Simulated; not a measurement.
# Layer-resolved density of states of Ta₂CS₂ MXene under honeycomb GaN

The density of states of Ta₂CS₂ MXene under honeycomb GaN, projected onto the atoms of each layer (PBE-D4, 18 × 18 k-points in the plane). Symbols along the top name the layers, the dashed line is the Fermi level. The brightest or darkest 1 % of values share one colour.

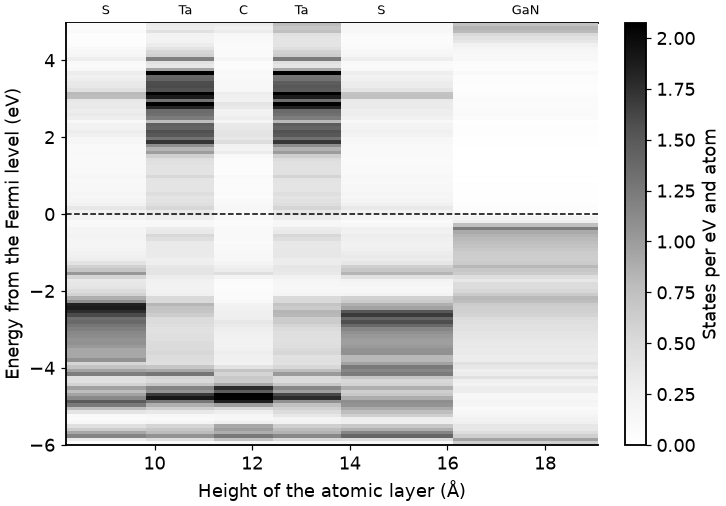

Within 1 eV of the Fermi level the Ta layers at 10.6 and 13.0 Å have the most states, 0.39 per eV and atom, and the C layer at 11.8 Å the fewest, 0.10. Spin–orbit coupling is left out. Both sheets share one cell in the plane, so at least one of them is strained.

Values given without a source come from calculations.

Run time: 69 s on 2 threads of AMD EPYC 7B13 (Zen 3), shared host (SCF, bands and DOS, PBE-D4, Ta2GaCS2N, 7 atoms, k-mesh 18×18×1, cutoff 420 eV).
